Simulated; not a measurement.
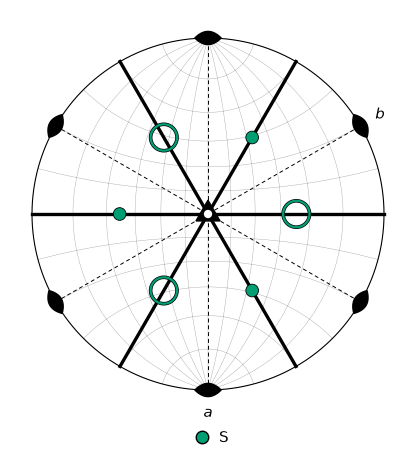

For NaCeS₂, the end point of a relaxation with the program, DFT PBEsol, scalar-relativistic, plane waves, PAW; the starting structure was generated, so it need not be a known form of this composition: directions from one sodium atom at (2/3, 1/3, 5/6) to its bonded neighbours, in stereographic projection down c (filled: above the plane of the page or in it, open: below). Symmetry computed with spglib at a tolerance of 0.002 Å; standard conventional cell.

Neighbours are counted up to 3.31 Å for S; other elements are left out. The symmetry elements of the site are drawn in: heavy lines are mirror planes (a heavy rim: a mirror in the plane of the page); lens, triangle, square and hexagon are 2-, 3-, 4- and 6-fold axes, a lens in an open square is −4, a triangle in an open hexagon −6; thin dashed diameters join the ends of axes that lie in the page; a small open circle marks inversion.

```
Na Ce S
1.0
     4.07895    0.00000    0.00000
    -2.03947    3.53247    0.00000
     0.00000    0.00000   19.71037
Na Ce S
3 3 6
Direct
  0.66667 0.33333 0.83333
  0.33333 0.66667 0.16667
  0.00000 0.00000 0.50000
  0.00000 0.00000 0.00000
  0.66667 0.33333 0.33333
  0.33333 0.66667 0.66667
  0.33333 0.66667 0.92235
  0.00000 0.00000 0.74432
  0.00000 0.00000 0.25568
  0.66667 0.33333 0.07765
  0.66667 0.33333 0.58902
  0.33333 0.66667 0.41098
```

How many neighbours are there, and at what angles?

Answer. 6: 6 S at 2.94 Å. Angles between bonds: 88° (6×), 92° (6×), 180° (3×).

What is the site's symmetry in the crystal?

Answer. Point group -3m (D3d), order 12: one threefold axis, three twofold axes, three mirror planes, an inversion centre. In R-3m, No. 166, hexagonal axes this is Wyckoff position 3b.

Time and hardware: the PBEsol cell relaxation behind this (4 atoms in its input) needed 2.6 min of wall time on 4 threads (processor not recorded). Launch command: `dft run input.yaml --threads 4 --pin off --max-ram 4096MiB --backend cpu --events-out ev --progress --plain --runs-dir out`. The program was a development build.
